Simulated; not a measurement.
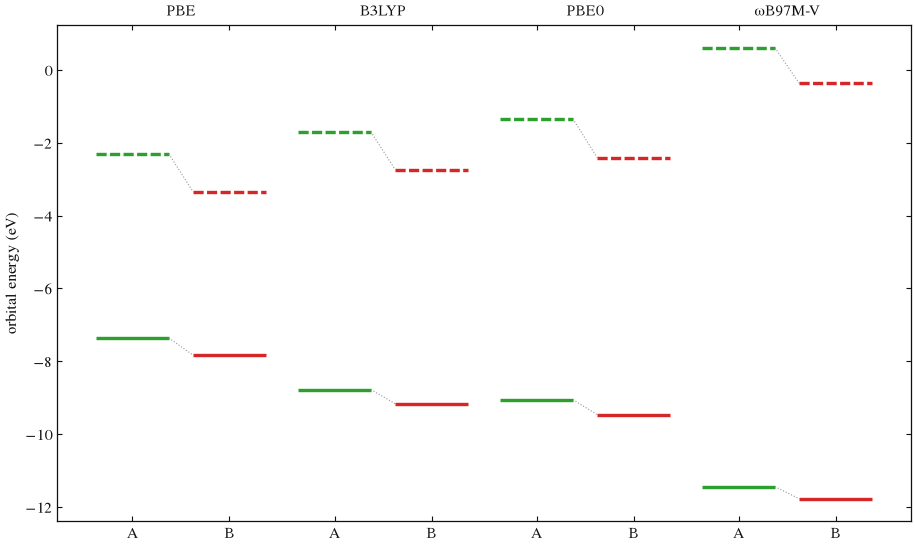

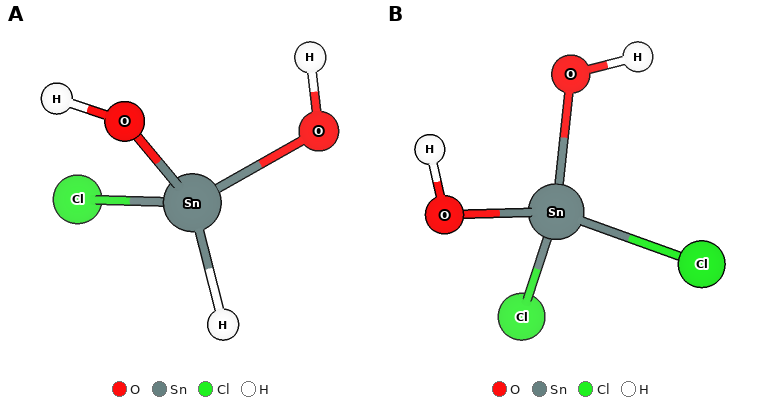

One change: A, SnH₃O₂Cl (SMILES [OH][SnH]([OH])[Cl]), becomes B, SnH₂O₂Cl₂ (SMILES [OH][Sn]([OH])([Cl])[Cl]). H on Sn is replaced by Cl. HOMO (solid) and LUMO (dashed) computed in def2-TZVPP at PBE0-D4/def2-TZVP geometries, both minima by their frequencies, gas phase. Empty levels above zero depend strongly on the basis.

What does the change do to HOMO and LUMO?

PBE: the HOMO falls by 0.47 eV, the LUMO falls by 1.04 eV, and the separation goes from 5.05 to 4.49 eV. B3LYP: the HOMO falls by 0.39 eV, the LUMO falls by 1.04 eV, and the separation goes from 7.08 to 6.43 eV. PBE0: the HOMO falls by 0.41 eV, the LUMO falls by 1.07 eV, and the separation goes from 7.71 to 7.06 eV. ωB97M-V: the HOMO falls by 0.33 eV, the LUMO falls by 0.97 eV, and the separation goes from 12.05 to 11.41 eV.

Do the functionals agree on the effect?

They agree on the direction for both levels; the HOMO shift lies between −0.47 and −0.33 eV and the LUMO shift between −1.07 and −0.97 eV, while the separations themselves differ by up to 7.0 eV between functionals.

Note: core potentials past krypton; spin-orbit coupling is left out, and with Sn it can shift these values.
